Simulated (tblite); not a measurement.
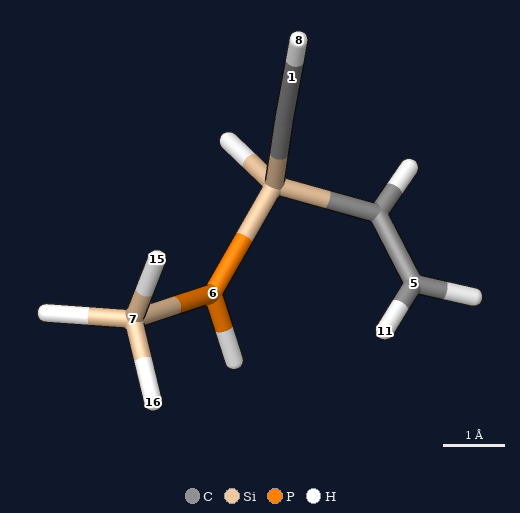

Fig. 1: The structure as given in the input (stick view, seen at a tilt; atoms are numbered from 1 in the order of the input).

## Saddle-point search, with input and output: C₄H₉PSi₂

The run: saddle-point search of C₄H₉PSi₂, SMILES C#C[Si@@H](C=C)P[SiH3]. Method and program: GFN2-xTB saddle search (eigenvector following) and harmonic vibrations, gas phase (tblite 0.8.0).

**Input file**
```
{"job": {"xc": "GFN2-xTB", "basis": "xTB", "kind": "saddle"}, "charge": 0, "multiplicity": 1}
C     -0.230448     3.027239    -0.501842
C     -0.316020     2.025217     0.159427
Si    -0.459407     0.448342     1.119933
C     -2.186401    -0.282189     0.896185
C     -2.490151    -1.286663     0.092403
P      1.034322    -0.886552     0.185906
Si     2.873853    -0.610784    -0.967945
H     -0.157684     3.908416    -1.070248
H     -0.200997     0.745222     2.545241
H     -2.975300     0.189772     1.468569
H     -1.735138    -1.780206    -0.501624
H     -3.496337    -1.663839    -0.012206
H      0.662285    -2.184930     0.266196
H      4.102857    -0.588489    -0.157971
H      2.664128     0.675208    -1.623679
H      2.910437    -1.735763    -1.898347
```

The first line tells a small driver script what to run in tblite; the rest is the geometry in Å.

Run on 1 CPU thread, shared host.

Command:
```bash
OMP_NUM_THREADS=1 python <driver script> task.json out
```

**Output**
```
step      E/eV     max force
  0    -516.54888   0.2162
  1    -516.56015   0.1535
  2    -516.56711   0.1428
  3    -516.57143   0.1783
  4    -516.57298   0.1602
  5    -516.57551   0.2153
  6    -516.57827   0.0375
  7    -516.57867   0.1115
  8    -516.57870   0.0252
  9    -516.57909   0.0341
 10    -516.57935   0.0377
 11    -516.57953   0.0172
 12    -516.57959   0.0144
 13    -516.57962   0.0117
 14    -516.57957   0.0314
 15    -516.57962   0.0032
lowest wavenumbers (cm-1): -374.8 19.1 46.7 56.1 63.4 97.1
```

**Trajectory as extended XYZ (Å, eV, eV/Å), 12 frames, from step=0 to step=15**
```
16
Properties=species:S:1:pos:R:3:forces:R:3 step=0 energy=-516.54888
C    -0.2304    3.0272   -0.5018   -0.0160  -0.1540   0.1140
C    -0.3160    2.0252    0.1594   -0.0070   0.1960  -0.0910
Si   -0.4594    0.4483    1.1199   -0.0210  -0.0160  -0.0470
C    -2.1864   -0.2822    0.8962   -0.0270   0.0060   0.0030
C    -2.4902   -1.2867    0.0924   -0.0150   0.0030   0.0060
P     1.0343   -0.8866    0.1859    0.0840  -0.0040   0.1360
Si    2.8739   -0.6108   -0.9679   -0.0540   0.0060  -0.0600
H    -0.1577    3.9084   -1.0702    0.0160   0.0450  -0.0330
H    -0.2010    0.7452    2.5452    0.0530  -0.0770  -0.0630
H    -2.9753    0.1898    1.4686   -0.0250  -0.0060   0.0170
H    -1.7351   -1.7802   -0.5016    0.0030   0.0180   0.0160
H    -3.4963   -1.6638   -0.0122   -0.0050  -0.0160  -0.0100
H     0.6623   -2.1849    0.2662    0.0190  -0.0130   0.0370
H     4.1029   -0.5885   -0.1580   -0.1210  -0.0140   0.0210
H     2.6641    0.6752   -1.6237    0.0780   0.0430  -0.0250
H     2.9104   -1.7358   -1.8983    0.0380  -0.0170  -0.0210
16
Properties=species:S:1:pos:R:3:forces:R:3 step=1 energy=-516.56015
C    -0.2321    3.0451   -0.4910   -0.0100  -0.1080   0.0810
C    -0.3230    2.0379    0.1609   -0.0050   0.1390  -0.0650
Si   -0.4689    0.4562    1.1139   -0.0140  -0.0130  -0.0330
C    -2.1931   -0.2820    0.8857   -0.0200   0.0020   0.0000
C    -2.4845   -1.2901    0.0815   -0.0100   0.0030   0.0050
P     1.0438   -0.8749    0.2046    0.0510  -0.0480   0.0990
Si    2.8628   -0.6212   -0.9861   -0.0430   0.0030  -0.0380
H    -0.1539    3.9309   -1.0523    0.0110   0.0290  -0.0220
H    -0.2087    0.7394    2.5406    0.0350  -0.0530  -0.0440
H    -2.9876    0.1824    1.4569   -0.0170  -0.0040   0.0100
H    -1.7206   -1.7752   -0.5083    0.0000   0.0130   0.0130
H    -3.4860   -1.6787   -0.0277   -0.0010  -0.0110  -0.0070
H     0.7048   -2.1785    0.3565    0.0270   0.0410   0.0200
H     4.0907   -0.6178   -0.1763   -0.0840  -0.0100   0.0120
H     2.6685    0.6697   -1.6373    0.0530   0.0280  -0.0170
H     2.8880   -1.7432   -1.9217    0.0260  -0.0100  -0.0150
16
Properties=species:S:1:pos:R:3:forces:R:3 step=2 energy=-516.56711
C    -0.2316    3.0556   -0.4923   -0.0050  -0.0670   0.0500
C    -0.3285    2.0462    0.1546   -0.0030   0.0860  -0.0400
Si   -0.4781    0.4637    1.1065   -0.0070  -0.0140  -0.0230
C    -2.2001   -0.2809    0.8746   -0.0150  -0.0060  -0.0070
C    -2.4790   -1.2986    0.0778   -0.0040   0.0070   0.0070
P     1.0521   -0.8658    0.2234    0.0170  -0.1190   0.0770
Si    2.8515   -0.6270   -0.9992   -0.0140   0.0060  -0.0310
H    -0.1476    3.9432   -1.0509    0.0070   0.0160  -0.0120
H    -0.2179    0.7392    2.5337    0.0200  -0.0320  -0.0260
H    -3.0008    0.1829    1.4380   -0.0100  -0.0040   0.0030
H    -1.7060   -1.7822   -0.5015   -0.0030   0.0090   0.0120
H    -3.4763   -1.6970   -0.0356    0.0030  -0.0050  -0.0030
H     0.7484   -2.1720    0.4462    0.0400   0.1220  -0.0040
H     4.0836   -0.6876   -0.1964   -0.0840  -0.0060  -0.0150
H     2.6831    0.6940   -1.5989    0.0400  -0.0140   0.0010
H     2.8472   -1.7138   -1.9800    0.0170   0.0200   0.0120
16
Properties=species:S:1:pos:R:3:forces:R:3 step=4 energy=-516.57298
C    -0.2307    3.0962   -0.4701   -0.0010  -0.0270   0.0200
C    -0.3394    2.0757    0.1566    0.0020   0.0300  -0.0160
Si   -0.4991    0.4813    1.0879   -0.0070   0.0040   0.0000
C    -2.2171   -0.2673    0.8289   -0.0730  -0.1200  -0.0770
C    -2.4610   -1.3473    0.1001    0.0770   0.1180   0.0730
P     1.0564   -0.8331    0.2266   -0.0260  -0.0740  -0.0070
Si    2.8362   -0.6420   -1.0283    0.0790   0.0270  -0.0580
H    -0.1361    3.9929   -1.0135    0.0010  -0.0050   0.0020
H    -0.2517    0.7301    2.5214    0.0050  -0.0070  -0.0060
H    -3.0422    0.2421    1.3194    0.0660  -0.0680  -0.0560
H    -1.6602   -1.8754   -0.4039   -0.0730   0.0750   0.0630
H    -3.4521   -1.7553   -0.0301   -0.0020   0.0000  -0.0010
H     0.8261   -2.1245    0.5728    0.0240   0.0580   0.0150
H     4.0662   -0.8440   -0.2399   -0.1150   0.0130  -0.0690
H     2.7428    0.7282   -1.5380    0.0260  -0.1100   0.0350
H     2.7617   -1.6575   -2.0897    0.0160   0.0850   0.0830
16
Properties=species:S:1:pos:R:3:forces:R:3 step=5 energy=-516.57551
C    -0.2253    3.1080   -0.4573   -0.0020  -0.0310   0.0200
C    -0.3404    2.0832    0.1613    0.0020   0.0360  -0.0200
Si   -0.5068    0.4886    1.0905   -0.0010  -0.0170  -0.0060
C    -2.2183   -0.2717    0.8164   -0.0190  -0.0110  -0.0140
C    -2.4500   -1.3488    0.0841    0.0170   0.0140   0.0120
P     1.0670   -0.8227    0.2543   -0.0170  -0.1960   0.0310
Si    2.8216   -0.6511   -1.0440   -0.0140  -0.0340   0.0180
H    -0.1252    4.0079   -0.9947    0.0000  -0.0110   0.0040
H    -0.2761    0.7367    2.5267    0.0030  -0.0040  -0.0050
H    -3.0498    0.2265    1.3025    0.0180  -0.0160  -0.0130
H    -1.6421   -1.8659   -0.4148   -0.0200   0.0200   0.0180
H    -3.4367   -1.7660   -0.0529    0.0080   0.0070  -0.0010
H     0.8671   -2.1089    0.6627    0.0450   0.2050  -0.0480
H     4.0563   -0.8625   -0.2771   -0.0300   0.0030  -0.0130
H     2.7296    0.7103   -1.5570    0.0080   0.0120  -0.0050
H     2.7290   -1.6638   -2.1007    0.0010   0.0230   0.0220
16
Properties=species:S:1:pos:R:3:forces:R:3 step=6 energy=-516.57827
C    -0.2057    3.0942   -0.4632    0.0000  -0.0060   0.0040
C    -0.3322    2.0750    0.1617    0.0000   0.0070  -0.0040
Si   -0.5125    0.4842    1.0945   -0.0020  -0.0020   0.0000
C    -2.2240   -0.2677    0.7988   -0.0110  -0.0060  -0.0040
C    -2.4450   -1.3607    0.0877    0.0100   0.0060   0.0020
P     1.0746   -0.8222    0.2785   -0.0050  -0.0300  -0.0020
Si    2.8001   -0.6399   -1.0530    0.0110  -0.0030  -0.0120
H    -0.0963    3.9893   -1.0062    0.0000  -0.0020   0.0020
H    -0.2936    0.7286    2.5325    0.0000   0.0000  -0.0010
H    -3.0631    0.2477    1.2522    0.0160  -0.0120  -0.0110
H    -1.6280   -1.8941   -0.3778   -0.0170   0.0130   0.0110
H    -3.4309   -1.7738   -0.0653    0.0050   0.0000  -0.0010
H     0.9189   -2.0892    0.7344    0.0110   0.0310  -0.0020
H     4.0373   -0.9145   -0.3121   -0.0250   0.0040  -0.0170
H     2.7289    0.7448   -1.5087    0.0050  -0.0260   0.0060
H     2.6714   -1.6018   -2.1540    0.0020   0.0260   0.0270
16
Properties=species:S:1:pos:R:3:forces:R:3 step=8 energy=-516.57870
C    -0.2028    3.0953   -0.4596    0.0000  -0.0040   0.0030
C    -0.3315    2.0760    0.1646    0.0000   0.0050  -0.0020
Si   -0.5149    0.4853    1.0967   -0.0010  -0.0020   0.0000
C    -2.2245   -0.2675    0.7919   -0.0070  -0.0040  -0.0020
C    -2.4404   -1.3635    0.0839    0.0060   0.0040   0.0010
P     1.0787   -0.8183    0.2888   -0.0030  -0.0230   0.0000
Si    2.7927   -0.6417   -1.0580    0.0060  -0.0030  -0.0060
H    -0.0915    3.9905   -1.0020    0.0000  -0.0010   0.0010
H    -0.3026    0.7286    2.5358    0.0000   0.0000  -0.0010
H    -3.0668    0.2498    1.2368    0.0100  -0.0080  -0.0080
H    -1.6200   -1.8987   -0.3730   -0.0110   0.0080   0.0070
H    -3.4251   -1.7773   -0.0747    0.0040   0.0000  -0.0010
H     0.9394   -2.0788    0.7672    0.0070   0.0240  -0.0030
H     4.0323   -0.9292   -0.3276   -0.0160   0.0030  -0.0110
H     2.7267    0.7449   -1.5071    0.0030  -0.0160   0.0030
H     2.6503   -1.5954   -2.1637    0.0010   0.0160   0.0170
16
Properties=species:S:1:pos:R:3:forces:R:3 step=9 energy=-516.57909
C    -0.1968    3.0989   -0.4506    0.0000  -0.0020   0.0020
C    -0.3295    2.0785    0.1709    0.0000   0.0030  -0.0010
Si   -0.5185    0.4867    1.0999   -0.0020  -0.0020   0.0010
C    -2.2254   -0.2664    0.7800   -0.0060  -0.0030  -0.0020
C    -2.4331   -1.3685    0.0791    0.0060   0.0030   0.0010
P     1.0836   -0.8130    0.3024   -0.0010  -0.0310   0.0060
Si    2.7811   -0.6447   -1.0663    0.0010  -0.0050   0.0000
H    -0.0820    3.9951   -0.9908    0.0000  -0.0010   0.0010
H    -0.3164    0.7265    2.5409    0.0000   0.0000  -0.0020
H    -3.0730    0.2555    1.2093    0.0100  -0.0070  -0.0070
H    -1.6071   -1.9081   -0.3622   -0.0110   0.0080   0.0070
H    -3.4159   -1.7831   -0.0889    0.0040   0.0000  -0.0010
H     0.9678   -2.0636    0.8130    0.0060   0.0320  -0.0100
H     4.0259   -0.9405   -0.3495   -0.0090   0.0020  -0.0060
H     2.7166    0.7416   -1.5147    0.0010  -0.0060   0.0010
H     2.6227   -1.5950   -2.1724    0.0000   0.0080   0.0090
16
Properties=species:S:1:pos:R:3:forces:R:3 step=10 energy=-516.57935
C    -0.1901    3.1044   -0.4379    0.0000  -0.0020   0.0020
C    -0.3271    2.0822    0.1796    0.0000   0.0030  -0.0010
Si   -0.5221    0.4882    1.1035   -0.0020  -0.0020   0.0010
C    -2.2261   -0.2648    0.7664   -0.0060  -0.0030  -0.0010
C    -2.4249   -1.3737    0.0737    0.0060   0.0030   0.0010
P     1.0879   -0.8075    0.3150    0.0000  -0.0330   0.0090
Si    2.7685   -0.6490   -1.0754   -0.0040  -0.0030   0.0030
H    -0.0715    4.0022   -0.9747    0.0000  -0.0010   0.0010
H    -0.3304    0.7225    2.5466    0.0000  -0.0010  -0.0020
H    -3.0791    0.2625    1.1780    0.0110  -0.0080  -0.0070
H    -1.5928   -1.9184   -0.3499   -0.0120   0.0090   0.0070
H    -3.4055   -1.7889   -0.1049    0.0050   0.0010   0.0000
H     0.9964   -2.0467    0.8581    0.0050   0.0350  -0.0130
H     4.0200   -0.9427   -0.3709   -0.0020   0.0000  -0.0010
H     2.7000    0.7340   -1.5325    0.0000  -0.0010   0.0000
H     2.5968   -1.6044   -2.1748    0.0000   0.0020   0.0030
16
Properties=species:S:1:pos:R:3:forces:R:3 step=12 energy=-516.57959
C    -0.1786    3.1156   -0.4090    0.0000  -0.0010   0.0010
C    -0.3220    2.0887    0.1991    0.0000   0.0020  -0.0010
Si   -0.5262    0.4887    1.1104   -0.0010  -0.0010   0.0000
C    -2.2257   -0.2615    0.7442   -0.0010   0.0000   0.0000
C    -2.4126   -1.3770    0.0589    0.0010   0.0000   0.0000
P     1.0965   -0.8001    0.3365    0.0010  -0.0110   0.0030
Si    2.7468   -0.6598   -1.0912    0.0000   0.0010  -0.0010
H    -0.0544    4.0173   -0.9377    0.0000  -0.0010   0.0000
H    -0.3508    0.7102    2.5572    0.0000   0.0000  -0.0010
H    -3.0858    0.2726    1.1307    0.0030  -0.0020  -0.0020
H    -1.5727   -1.9281   -0.3398   -0.0040   0.0020   0.0020
H    -3.3900   -1.7915   -0.1376    0.0020   0.0000   0.0000
H     1.0436   -2.0178    0.9284    0.0010   0.0130  -0.0060
H     4.0162   -0.9095   -0.4020   -0.0040   0.0010  -0.0030
H     2.6454    0.7060   -1.5928    0.0000  -0.0070   0.0020
H     2.5703   -1.6537   -2.1554    0.0010   0.0040   0.0040
16
Properties=species:S:1:pos:R:3:forces:R:3 step=13 energy=-516.57962
C    -0.1754    3.1190   -0.3998    0.0000  -0.0010   0.0010
C    -0.3205    2.0906    0.2054    0.0000   0.0010   0.0000
Si   -0.5270    0.4886    1.1126    0.0000   0.0000   0.0000
C    -2.2253   -0.2605    0.7385    0.0010   0.0010   0.0000
C    -2.4094   -1.3767    0.0538   -0.0010  -0.0010   0.0000
P     1.0988   -0.7984    0.3419    0.0000  -0.0010  -0.0010
Si    2.7408   -0.6634   -1.0954    0.0040   0.0030  -0.0050
H    -0.0498    4.0219   -0.9260    0.0000   0.0000   0.0000
H    -0.3556    0.7060    2.5604    0.0000   0.0000   0.0000
H    -3.0869    0.2746    1.1197    0.0000   0.0000   0.0000
H    -1.5678   -1.9288   -0.3396    0.0000   0.0000   0.0000
H    -3.3859   -1.7908   -0.1475    0.0000   0.0000   0.0000
H     1.0555   -2.0102    0.9455    0.0000   0.0010   0.0000
H     4.0162   -0.8928   -0.4096   -0.0070   0.0010  -0.0050
H     2.6253    0.6947   -1.6150    0.0010  -0.0110   0.0040
H     2.5671   -1.6737   -2.1448    0.0020   0.0060   0.0060
16
Properties=species:S:1:pos:R:3:forces:R:3 step=15 energy=-516.57962
C    -0.1756    3.1193   -0.3995    0.0000   0.0000   0.0000
C    -0.3207    2.0909    0.2056    0.0000   0.0000   0.0000
Si   -0.5273    0.4888    1.1127    0.0000   0.0000   0.0000
C    -2.2252   -0.2605    0.7376    0.0000   0.0000   0.0000
C    -2.4086   -1.3772    0.0535    0.0000   0.0000   0.0000
P     1.0992   -0.7978    0.3430    0.0000  -0.0020   0.0000
Si    2.7400   -0.6638   -1.0959   -0.0010  -0.0010   0.0020
H    -0.0499    4.0223   -0.9256    0.0000   0.0000   0.0000
H    -0.3566    0.7061    2.5605    0.0000   0.0000   0.0000
H    -3.0872    0.2751    1.1175    0.0000   0.0000   0.0000
H    -1.5667   -1.9297   -0.3386    0.0000   0.0000   0.0000
H    -3.3850   -1.7915   -0.1484    0.0000   0.0000   0.0000
H     1.0581   -2.0083    0.9493    0.0000   0.0020  -0.0010
H     4.0151   -0.8965   -0.4119    0.0020   0.0000   0.0010
H     2.6260    0.6945   -1.6132    0.0000   0.0030  -0.0010
H     2.5643   -1.6716   -2.1465    0.0000  -0.0020  -0.0010
```

**Results in brief**

```csv
quantity,value
outcome,converged
total energy,−516.5796 eV
point group,C1
wall time,8.9 s
peak memory,0.2 GiB
```

Hardware: one thread of Arm Neoverse V1. The machine was shared with other jobs.
